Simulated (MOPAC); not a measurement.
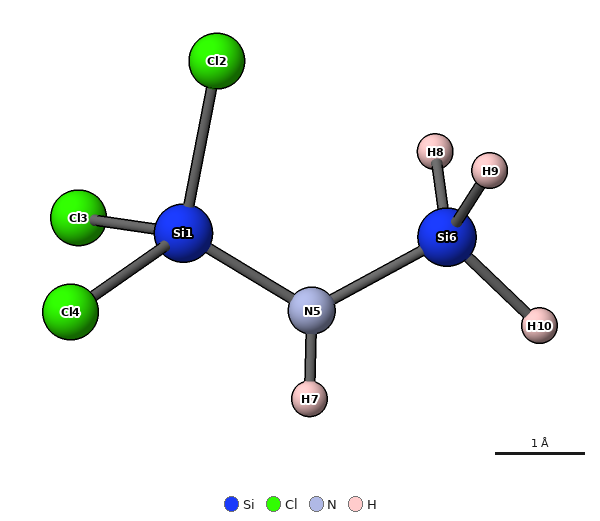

Fig. 1: The structure (ball-and-stick view, seen at a tilt; atoms are numbered from 1 in the order of the input). Bond lengths as drawn: Cl–Si 2.07 to 2.10 Å, H–N 1.00 Å, H–Si 1.49 to 1.50 Å and N–Si 1.71 to 1.77 Å.

Run report: Si₂NH₄Cl₃, excited-state calculation (part 1 of 3)

System: Si₂NH₄Cl₃ ((Cl)3Si-NH-SiH3).
Method: INDO/S, RHF, COSMO solvent water (MOPAC 23.2.5).

The geometry was optimised with PM3.

Input (cl3h4nsi2.mop):
```
MAXCI=100 WRTCI=20 N**2=1.776 CIS 1SCF EPS=78.4 C.I.=20 INDO AUX(PRECISION=9) THREADS=1
job Cl3H4NSi2

Si     0.000000 1     0.000000 1     0.000000 1
Cl     2.067518 1     0.000000 1     0.000000 1
Cl    -0.542726 1     2.029207 1     0.000000 1
Cl    -0.683453 1    -0.679041 1     1.839010 1
N     -0.627807 1    -0.886162 1    -1.323295 1
Si     0.340627 1    -1.171882 1    -2.779728 1
H     -1.578228 1    -1.192473 1    -1.303958 1
H      0.906102 1     0.102663 1    -3.320249 1
H      1.477651 1    -2.102349 1    -2.507639 1
H     -0.514243 1    -1.786137 1    -3.838539 1
```

Launched with:
```bash
mopac cl3h4nsi2.mop
```

What the program printed:
```
MOPAC v23.2.5
INDO CALCULATION RESULTS

 *  INDO       - The INDO Hamiltonian to be used
 *  MAXCI =  100 maximum CI states computed
 *  WRTCI =   20 maximum CI states printed
 *  CIS        - C.I. USES 1 ELECTRON EXCITATIONS ONLY
 *  C.I.=20    - 20 M.O.S TO BE USED IN C.I.
 *  EPS=78.4   - USE COSMO IMPLICIT SOLVATION MODEL
 *  N**2=1.776 - USED IN COSMO-CI
 *  1SCF       - DO 1 SCF AND THEN STOP
 *  THREADS=1  - MULTI-THREADING NOT USED
 *  AUX        - OUTPUT AUXILIARY INFORMATION
 *  WARNING: Specified print options may not behave as expected with INDO
MAXCI=100 WRTCI=20 N**2=1.776 CIS 1SCF EPS=78.4 C.I.=20 INDO AUX(PRECISION=9) THREADS=1
 job Cl3H4NSi2

   ATOM   CHEMICAL          X               Y               Z
  NUMBER   SYMBOL      (ANGSTROMS)     (ANGSTROMS)     (ANGSTROMS)

     1      Si          0.00000000  *   0.00000000  *   0.00000000  *
     2      Cl          2.06751800  *   0.00000000  *   0.00000000  *
     3      Cl         -0.54272600  *   2.02920700  *   0.00000000  *
     4      Cl         -0.68345300  *  -0.67904100  *   1.83901000  *
     5       N         -0.62780700  *  -0.88616200  *  -1.32329500  *
     6      Si          0.34062700  *  -1.17188200  *  -2.77972800  *
     7       H         -1.57822800  *  -1.19247300  *  -1.30395800  *
     8       H          0.90610200  *   0.10266300  *  -3.32024900  *
     9       H          1.47765100  *  -2.10234900  *  -2.50763900  *
    10       H         -0.51424300  *  -1.78613700  *  -3.83853900  *

          CARTESIAN COORDINATES

    NO.       ATOM           X           Y           Z

     1        Si          0.0000      0.0000      0.0000
     2        Cl          2.0675      0.0000      0.0000
     3        Cl         -0.5427      2.0292      0.0000
     4        Cl         -0.6835     -0.6790      1.8390
     5         N         -0.6278     -0.8862     -1.3233
     6        Si          0.3406     -1.1719     -2.7797
     7         H         -1.5782     -1.1925     -1.3040
     8         H          0.9061      0.1027     -3.3202
     9         H          1.4777     -2.1023     -2.5076
    10         H         -0.5142     -1.7861     -3.8385

           Empirical Formula: H4 N Si2 Cl3  =    10 atoms

      MOLECULAR POINT GROUP   :   C1

      RHF CALCULATION, NO. OF DOUBLY OCCUPIED LEVELS = 19

 Summary of symmetry occupancy in each shell:

 SHELL
    1   19
    v    9
 TOTAL  28

                     MOLECULAR ORBITALS

    ROOT NO.    1           2           3           4           5           6

           -36.59684   -26.78859   -25.42016   -25.05143   -21.24773   -19.09111

  S Si   1   0.28955     0.35755    -0.01489     0.00114    -0.08562     0.38361
 PX Si   1  -0.08660     0.07299     0.23051    -0.06273     0.08399    -0.02142
 PY Si   1  -0.12751     0.08717     0.01057     0.20443     0.05229    -0.13443
 PZ Si   1  -0.19509     0.12609    -0.12766    -0.10280     0.03158    -0.25354

  S Cl   2   0.06111     0.53733     0.70680    -0.24666    -0.12079    -0.22824
 PX Cl   2  -0.02720    -0.09360    -0.06752     0.01747    -0.02709    -0.14835
 PY Cl   2  -0.00900     0.00854    -0.00195     0.02249    -0.00857    -0.03538
 PZ Cl   2  -0.01563     0.01094    -0.01836    -0.01005    -0.02842    -0.06828

  S Cl   3   0.04676     0.49521    -0.16934     0.78245     0.04520    -0.11482
 PX Cl   3  -0.00013     0.03109     0.01770     0.01521     0.00731     0.00991
 PY Cl   3  -0.02283    -0.08399     0.02285    -0.05957     0.01538    -0.06727
 PZ Cl   3  -0.01048     0.01188    -0.01344    -0.01124     0.00334    -0.03831

  S Cl   4   0.04868     0.49867    -0.59881    -0.51130     0.13295    -0.06997
 PX Cl   4   0.00004     0.03711    -0.00292    -0.02414    -0.00028     0.00513
 PY Cl   4  -0.00179     0.03980    -0.02461     0.00520    -0.00230    -0.01261
 PZ Cl   4  -0.02600    -0.07120     0.05870     0.03684     0.04537    -0.04285

  S  N   5   0.76379    -0.12005    -0.01796     0.00275    -0.11764     0.00652
 PX  N   5  -0.02605     0.05067     0.09714    -0.01336     0.24561     0.49267
 PY  N   5   0.00333     0.04186     0.00976     0.03704    -0.02246     0.29192
 PZ  N   5   0.00634     0.05501    -0.04672    -0.02214    -0.23842     0.25012

  S Si   6   0.26775    -0.04735     0.09567     0.00061     0.68187    -0.08302
 PX Si   6  -0.11748     0.04958     0.02148    -0.00958     0.05665     0.15343
 PY Si   6   0.03984     0.00870     0.02000     0.01145    -0.00690     0.12706
 PZ Si   6   0.18468    -0.01772     0.03960    -0.00465    -0.05988     0.15137

  S  H   7   0.35944    -0.08948    -0.07311     0.00105    -0.20858    -0.40109

  S  H   8   0.05626     0.00043     0.04579     0.00622     0.32072     0.03983

  S  H   9   0.05456    -0.00136     0.04669    -0.00942     0.31982     0.00697

  S  H  10   0.05524    -0.02650     0.01408     0.00204     0.30273    -0.20317

    ROOT NO.    7           8           9          10          11          12

           -16.45368   -15.23191   -14.71255   -13.55653   -13.55086   -13.01861

  S Si   1  -0.36127    -0.28013    -0.02020     0.00009     0.02010     0.06093
 PX Si   1   0.14590    -0.22857    -0.10871     0.16864    -0.30490     0.06634
 PY Si   1  -0.00648    -0.23919     0.26873    -0.28250    -0.10074    -0.03040
 PZ Si   1  -0.12009    -0.26142    -0.16357     0.10363     0.12441    -0.21091

  S Cl   2   0.04638     0.17539     0.05590    -0.05330     0.11073    -0.01761
 PX Cl   2   0.04331     0.39743     0.14453    -0.24817     0.45650    -0.14440
 PY Cl   2  -0.01496    -0.09923     0.16471    -0.19522    -0.08260     0.16689
 PZ Cl   2  -0.05173    -0.11796    -0.04637     0.16635     0.21681     0.14006

  S Cl   3   0.14659     0.15310    -0.11386     0.10759     0.00218     0.00419
 PX Cl   3  -0.02000    -0.18042     0.06418    -0.05439    -0.27359     0.13737
 PY Cl   3   0.21072     0.29236    -0.31169     0.46687    -0.06187     0.06392
 PZ Cl   3  -0.02759    -0.09232    -0.09439     0.03648     0.12780    -0.32787

  S Cl   4   0.21101     0.11398     0.08674    -0.04505    -0.08810     0.05257
 PX Cl   4  -0.06714    -0.17420    -0.14681     0.26453    -0.03959    -0.03952
 PY Cl   4  -0.10488    -0.18323     0.01846    -0.15986     0.16172    -0.33570
 PZ Cl   4   0.28764     0.13312     0.22042    -0.17778    -0.38020     0.18936

  S  N   5   0.13904     0.00618    -0.00726    -0.00608     0.03379    -0.00980
 PX  N   5   0.31561    -0.04495    -0.12095    -0.03499     0.25483     0.06030
 PY  N   5  -0.07003     0.12508     0.33412     0.01264     0.07389     0.10491
 PZ  N   5  -0.38109     0.35638    -0.13391     0.01671    -0.07483     0.17834

  S Si   6  -0.09736     0.01305    -0.00129    -0.00350     0.03584    -0.01701
 PX Si   6  -0.22836     0.27362    -0.13213    -0.12164    -0.31506    -0.29162
 PY Si   6   0.07962     0.01332     0.42802     0.34708    -0.04735    -0.28348
 PZ Si   6   0.39723    -0.13351    -0.18390    -0.18263    -0.02803    -0.24580

  S  H   7  -0.16096     0.00984     0.00425     0.02150    -0.19885    -0.07166

  S  H   8  -0.17626     0.14441     0.34906     0.31068    -0.13369    -0.28802

  S  H   9  -0.16661     0.15900    -0.36483    -0.34277    -0.19361    -0.10935

  S  H  10  -0.19344    -0.05153     0.02608     0.05478     0.23633     0.47096

    ROOT NO.   13          14          15          16          17          18

           -12.47672   -12.36204   -12.29804   -12.23660   -12.09757   -12.07515

  S Si   1  -0.00714    -0.03887    -0.01342     0.00898     0.00416     0.00091
 PX Si   1  -0.01679    -0.08190     0.01511    -0.01916    -0.14895     0.00816
 PY Si   1  -0.06081     0.01584    -0.07524    -0.04144     0.03311     0.11787
 PZ Si   1   0.05124     0.03725    -0.12058     0.00484     0.03046    -0.09579

  S Cl   2   0.00510     0.02007     0.00042     0.00656     0.03535    -0.00232
 PX Cl   2   0.03567     0.20227    -0.01612     0.03576     0.32077    -0.01620
 PY Cl   2   0.55757     0.45473     0.12881     0.42428    -0.31901    -0.26265
 PZ Cl   2  -0.21477     0.63785     0.24875    -0.49940    -0.26413     0.20862

  S Cl   3   0.01460    -0.00374     0.01983     0.00732    -0.01645    -0.02507
 PX Cl   3   0.38479     0.09701     0.18878    -0.40088     0.69274    -0.06293
 PY Cl   3   0.21339    -0.01413     0.21143    -0.04182     0.03005    -0.25569
 PZ Cl   3   0.31845    -0.18461     0.51818     0.18509    -0.02229     0.64267

  S Cl   4  -0.01812    -0.00849     0.02417    -0.00806    -0.01586     0.02881
 PX Cl   4  -0.37560     0.38044     0.04220     0.57688     0.45292     0.01959
 PY Cl   4  -0.21708    -0.16956     0.54926    -0.07801    -0.05283    -0.60132
 PZ Cl   4  -0.37179    -0.00151     0.42722     0.11751    -0.00772     0.08843

  S  N   5   0.00725     0.03339     0.03907     0.00159     0.00785    -0.00011
 PX  N   5   0.04974     0.02648     0.03659     0.01820     0.03089    -0.03257
 PY  N   5  -0.06211    -0.00500     0.06722     0.00750     0.04862     0.06827
 PZ  N   5   0.00908    -0.02995     0.16725     0.03312    -0.01903    -0.00766

  S Si   6   0.00753     0.02014    -0.01668    -0.00558     0.00345    -0.00439
 PX Si   6  -0.01485     0.16245    -0.01641    -0.05661    -0.04184     0.02161
 PY Si   6   0.04595     0.04700    -0.04869    -0.02867    -0.01980    -0.03614
 PZ Si   6   0.00918     0.11752    -0.11246    -0.04089     0.00562    -0.00091

  S  H   7  -0.01951    -0.01345    -0.03269    -0.01562    -0.03575     0.00826

  S  H   8   0.04153     0.08053    -0.02234    -0.03782    -0.03971    -0.03039

  S  H   9  -0.04250     0.13783    -0.01899    -0.04360    -0.01501     0.04372

  S  H  10  -0.01437    -0.21614     0.10960     0.08228     0.03581     0.00005

    ROOT NO.   19          20          21          22          23          24

            -9.70736    -2.90441     0.72072     0.88900     1.35120     3.59205

  S Si   1   0.00686     0.61496     0.00235    -0.00068     0.00808    -0.11092
 PX Si   1  -0.00826     0.09399    -0.27535     0.69642     0.16373     0.23678
 PY Si   1   0.00637     0.12194     0.70237     0.09164    -0.03671     0.27403
 PZ Si   1  -0.01000     0.18367    -0.34170    -0.36685    -0.21357     0.35965

  S Cl   2   0.00304    -0.09785     0.04724    -0.11763    -0.03042    -0.02054
 PX Cl   2  -0.09500     0.39906    -0.15132     0.37277     0.08997     0.06762
 PY Cl   2   0.01110    -0.01232    -0.04761    -0.00755     0.00339    -0.01903
 PZ Cl   2  -0.00689    -0.02186     0.02559     0.02173     0.01838    -0.03133

  S Cl   3  -0.01164    -0.09321    -0.12462     0.01517     0.01080    -0.01884
 PX Cl   3  -0.04517    -0.11280    -0.10030    -0.02954     0.00101    -0.02903
 PY Cl   3   0.26562     0.37132     0.39269    -0.05808    -0.03501     0.05163
 PZ Cl   3   0.02994    -0.01823     0.01972     0.02223     0.01407    -0.01909

  S Cl   4   0.00679    -0.09622     0.07540     0.09871     0.03588    -0.01148
 PX Cl   4   0.03550    -0.14720     0.11016     0.07002     0.03303    -0.02858
 PY Cl   4   0.04077    -0.14464     0.04330     0.10932     0.04556    -0.02950
 PZ Cl   4  -0.15207     0.34087    -0.21801    -0.28821    -0.09646     0.02121

  S  N   5  -0.02113    -0.14174    -0.00072     0.03594    -0.22272     0.50688
 PX  N   5  -0.27481    -0.07091     0.05847    -0.03104    -0.12432     0.08044
 PY  N   5   0.76772    -0.10845    -0.16534    -0.00772     0.01548     0.08733
 PZ  N   5  -0.35948    -0.15283     0.07472     0.00860     0.15723     0.07924

  S Si   6   0.00294     0.02344    -0.00351    -0.21880     0.60598     0.05300
 PX Si   6   0.03862    -0.03039     0.01053     0.02930     0.04051     0.12091
 PY Si   6  -0.11472     0.00614    -0.02899     0.00960     0.01253    -0.14206
 PZ Si   6   0.05915     0.04264     0.01557     0.00174    -0.00588    -0.48175

  S  H   7   0.00784     0.04441    -0.00177     0.04649     0.10176    -0.29225

  S  H   8  -0.18730     0.00139     0.01969     0.08923    -0.40228    -0.07812

  S  H   9   0.20583    -0.00391    -0.02462     0.10706    -0.39306    -0.07387

  S  H  10  -0.02407    -0.04141     0.00974     0.17684    -0.34023    -0.26533

    ROOT NO.   25          26          27          28

             3.97198     4.07940     7.38084     8.57661

  S Si   1  -0.00129    -0.03497    -0.15271    -0.05590
 PX Si   1  -0.01591     0.00315     0.16374     0.04397
 PY Si   1   0.02424     0.07067     0.24810     0.08105
 PZ Si   1   0.00197     0.15627     0.37940     0.12849

  S Cl   2   0.00229    -0.00510    -0.01493    -0.00281
 PX Cl   2  -0.00720     0.00831     0.03710     0.01290
 PY Cl   2  -0.00002     0.00430    -0.00439    -0.00104
 PZ Cl   2  -0.00018     0.01218    -0.00393    -0.00314

  S Cl   3  -0.00421    -0.00664    -0.01577    -0.00495
 PX Cl   3  -0.00290    -0.00614    -0.01772    -0.00405
 PY Cl   3   0.01136     0.01879     0.04096     0.01252
 PZ Cl   3   0.00088    -0.00696    -0.00947    -0.00369

  S Cl   4   0.00024    -0.01334    -0.01704    -0.00611
 PX Cl   4   0.00132    -0.01477    -0.02162    -0.00501
 PY Cl   4  -0.00089    -0.01790    -0.02351    -0.00731
 PZ Cl   4  -0.00063     0.03028     0.03707     0.01032

  S  N   5   0.00420     0.12656    -0.02957    -0.13887
 PX  N   5   0.02717    -0.00362    -0.02936     0.61863
 PY  N   5  -0.08655     0.00727     0.25354     0.19626
 PZ  N   5   0.03115    -0.02806     0.56914    -0.04023

  S Si   6  -0.00305    -0.00654     0.10740    -0.05468
 PX Si   6  -0.15439     0.66136    -0.29674     0.10785
 PY Si   6   0.69334     0.23088     0.09628    -0.04305
 PZ Si   6  -0.24252     0.23806     0.46478    -0.18991

  S  H   7   0.00148    -0.03965     0.05497     0.68857

  S  H   8  -0.46922    -0.26077     0.07911    -0.02664

  S  H   9   0.45361    -0.29468     0.08012    -0.02699

  S  H  10   0.02018     0.49627     0.08489    -0.03177

 Reference determinate nber   1 is ALPHA 1 -  19
 SINGLE excitations FROM orbs  10 to  19 INTO orbs  20 to  28

 CI excitations=   91:        = 91
 The lowest   91 spin-adapted configurations of multiplicity=  1
     sym   eV   cm**-1 -dets- dipole oscilator X FRAG ....Excitations named from first reference determinate
                       tot  #  Debye  strength
```

Cost: the MOPAC run behind this (10 atoms in its input) took 0.06 s (wall time) on one thread of Arm Neoverse N1. The host was shared with other jobs.
